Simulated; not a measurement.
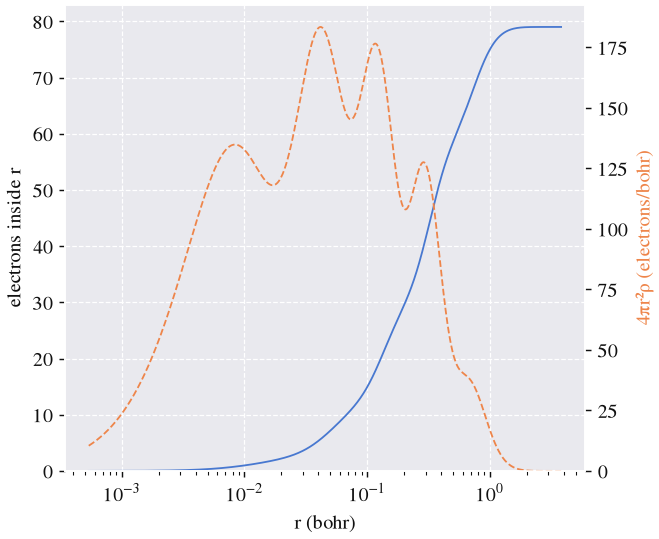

Np¹⁴⁺ (Z = 93, 79 electrons) in the configuration [Xe] 4f14 5d10 6s1. The calculation used the in-house radial solver at this level: scalar-relativistic Kohn-Sham, PBEsol, spin-unpolarised, spherical densities, point nucleus.

The plot shows the number of electrons inside radius r (solid) and the radial density 4πr²ρ (dashed).

Q: Read the plot.

Answer: The count levels off at 79 electrons. Half of them lie within 0.285 bohr, 90 % within 0.830 bohr and 99 % within 1.36 bohr. The radial density has minima at 0.0169, 0.0737 and 0.205 bohr, where the count stands at 1.8, 10.9 and 30.1; these part the shells that the density resolves.

Cost: the run behind this needed 0.17 s of wall time on one thread (processor not recorded).
